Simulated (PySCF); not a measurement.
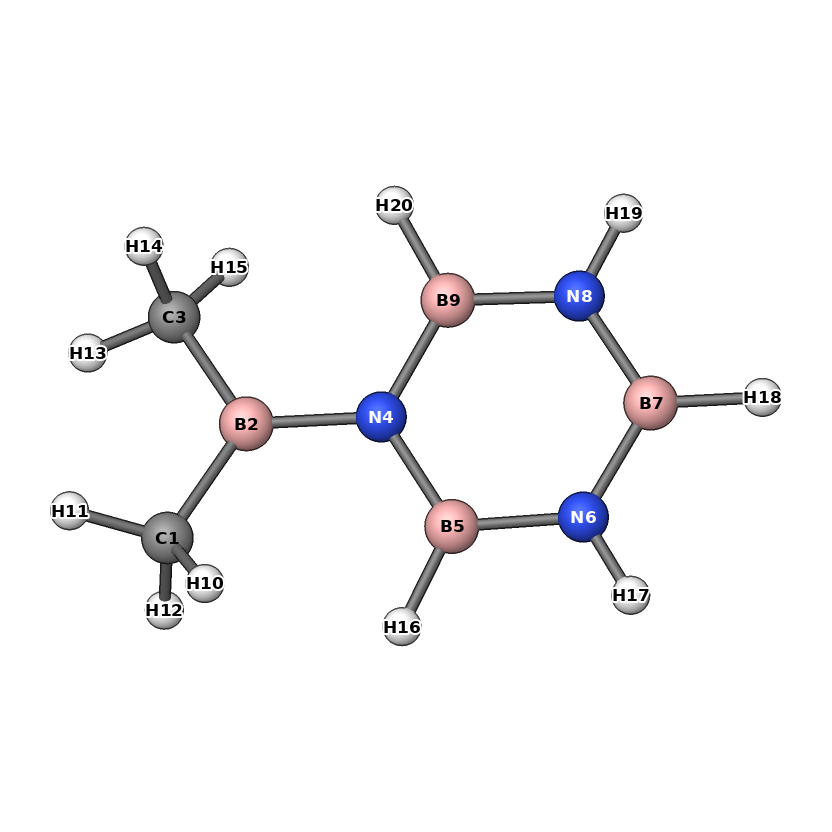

The questions are on isotropic NMR shieldings of the H atoms. Computed geometry: PBE0-D3(BJ)/def2-SVP optimisation. No frequency run is at hand to confirm it as a minimum. Properties computed with GIAO PBE0/pcSseg-1 NMR shielding, non-relativistic, IEF-PCM chloroform (PySCF 2.14.0).

List the isotropic NMR shieldings of the H atoms.

| atom | σ (ppm) |
| --- | --- |
| H10 | 30.35 |
| H11 | 30.44 |
| H12 | 30.38 |
| H13 | 30.45 |
| H14 | 30.38 |
| H15 | 30.35 |
| H16 | 26.09 |
| H17 | 25.05 |
| H18 | 26.50 |
| H19 | 25.04 |
| H20 | 26.09 |

Run time: the PBE0/pcSseg-1 NMR shielding run behind this (20 atoms in its input) took 89 s on one thread of Intel Xeon at 2.5 GHz, with a peak memory of 1.1 GiB. The host was shared, so the time is rough.
